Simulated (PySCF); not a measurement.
Frequency calculation of GaH₃O₃

- system: GaH₃O₃
- method: RKS PBE0-D4/def2-TZVP, density fitting (PySCF 2.14.0)

The geometry comes from this level: PBE0-D4/def2-TZVP.

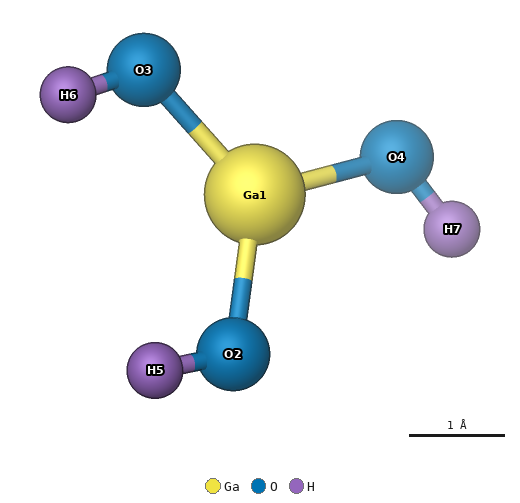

The structure (ball-and-stick view, seen at an oblique angle; atoms are numbered from 1 in the order of the input). Sticks mark near contacts. Bond lengths as drawn: Ga–O 1.77 to 1.78 Å and H–O 0.96 Å.

**Summary**

- outcome: converged
- total energy: −58559.8222 eV
- hardware: 4 threads of Arm Neoverse V2, 23 GiB of memory available, shared host
- wall time: 2.9 min (CPU time 11 min)
- peak memory: 2.1 GiB

**Input**
```python
import json, numpy as np
from pyscf import gto, scf, dft, mp, cc
EV, BOHR = 27.211386245988, 0.529177210903
mol = gto.M(atom="""
Ga 0.037367 -0.460948 -0.459764
O 0.521581 0.842939 -1.574553
O 1.058641 -1.117863 0.833336
O -1.576266 -1.156870 -0.651836
H 1.403630 1.192692 -1.436109
H 1.925179 -0.712452 0.897877
H -2.066447 -0.749666 -1.369844
""", basis="def2-tzvp", charge=0, spin=0, max_memory=8670, verbose=0)
def mean_field(mol, dm=None):
    mf = dft.RKS(mol, xc="pbe0").density_fit()
    mf.conv_tol = 1e-9; mf.grids.level = 4
    mf.kernel(dm0=dm)
    if not mf.converged: mf = mf.newton().run(mf.mo_coeff, mf.mo_occ)
    assert mf.converged
    return mf
def d4(mol):
    from pyscf.dispersion.dftd4 import DFTD4Dispersion
    real = gto.M(atom=[(mol.atom_pure_symbol(i), mol.atom_coord(i)) for i in range(7)], unit='B', charge=mol.charge, spin=None, basis='def2-svp', verbose=0)
    r = DFTD4Dispersion(real, xc="pbe0", atm=True).get_dispersion(grad=True); return r["energy"], r["gradient"]
def energy_and_gradient(mol, dm=None):
    mf = mean_field(mol, dm); e, g = d4(mol)
    return mf, (mf.e_tot + e) * EV, (mf.nuc_grad_method().kernel()[:7] + g) * EV / BOHR
out = {}
from pyscf.hessian import thermo
mf = mean_field(mol); n = mol.natm; h = mf.Hessian().kernel(); x0 = mol.atom_coords()
for i in range(n):
    for a in range(3):
        g = []
        for s in (1, -1):
            x = x0.copy(); x[i, a] += s * 0.005; g.append(d4(mol.set_geom_(x, unit='B', inplace=False))[1])
        h[i, :, a, :] += (g[0] - g[1]) / 0.01
for i in range(n): h[i, i] -= h[i].sum(0)  # translational sum rule: the analytic Hessian lacks the grid's response
w = thermo.harmonic_analysis(mol, h, imaginary_freq=False)['freq_wavenumber']; r = w[w > 0] * 1.239842e-4; T = [298.15, 498.15, 698.15, 898.15]
print("Vibrations: " + " ".join(f"{a:.2f}" for a in w) + f" cm⁻¹, zero-point energy {r.sum() / 2:.6f} eV")
A = [r.sum() / 2 + 8.617333e-5 * t * np.log(1 - np.exp(-r / 8.617333e-5 / t)).sum() for t in T]
out.update(energy=(mf.e_tot + d4(mol)[0]) * EV, converged=True, hessian=(h.transpose(0, 2, 1, 3).reshape(3 * n, -1) * EV / BOHR**2).round(5).tolist(), temperatures=T, free_energy=A)
out['s2'] = mf.spin_square()[0]; out['nelec'] = mol.nelec
print(f"Total energy {out['energy']:.6f} eV, <S^2> {out['s2']:.4f}")
json.dump(out, open("out.json", "w"), default=float)
```

Launched with:
```bash
OMP_NUM_THREADS=4 python run.py
```

**The program's output**
```
Vibrations: 177.30 186.33 203.25 228.67 318.09 348.86 662.61 724.18 740.34 793.44 863.76 881.14 3899.56 3909.27 3913.10 cm⁻¹, zero-point energy 1.106553 eV
Total energy -58559.822197 eV, <S^2> 0.0000
```

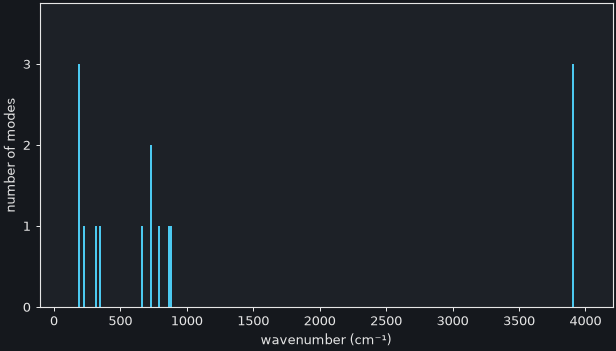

Harmonic vibrational wavenumbers from the force constants; neighbouring modes closer than 17 cm⁻¹ are counted in one stick. 15 modes from 177 to 3913 cm⁻¹, none imaginary.
